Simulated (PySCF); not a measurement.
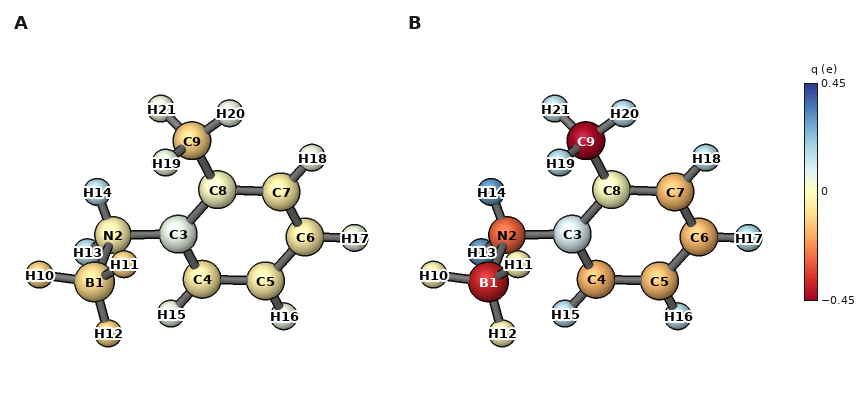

Atomic charges of one calculation by 2 schemes, on one colour scale. The computed structure is the end point of a GFN2-xTB optimisation. No frequency run is at hand to confirm it as a minimum. Computed with PBE0/pcSseg-1 (PySCF 2.14.0).

### The schemes are Hirshfeld, IAO. Which panel shows which?

A Hirshfeld, B IAO.

List the charges (e), one line for each set of equivalent atoms.

```tsv
atom	Hirshfeld	IAO
B1	−0.09	−0.39
N2	−0.04	−0.28
C3	0.06	0.09
C4	−0.05	−0.17
C5	−0.04	−0.15
C6	−0.05	−0.15
C7	−0.05	−0.15
C8	0.01	0.00
C9	−0.11	−0.43
H10	−0.11	−0.03
H11	−0.10	−0.02
H12	−0.10	−0.02
H13	0.16	0.30
H14	0.15	0.29
H15	0.06	0.16
H16	0.06	0.16
H17	0.05	0.16
H18	0.05	0.15
H19	0.05	0.17
H20	0.05	0.16
H21	0.04	0.14
```

The geometry is semi-empirical. Around B such bond lengths and angles can be off by a tenth of an ångström or more and by several degrees, and values that hang on the shape move with them.

Time and hardware: the PBE0/pcSseg-1 NMR shielding run behind this (21 atoms in its input) took 65 s of wall time on one thread of Arm Neoverse N1, with a peak memory of 1 GiB. The host was shared, so the time is rough.
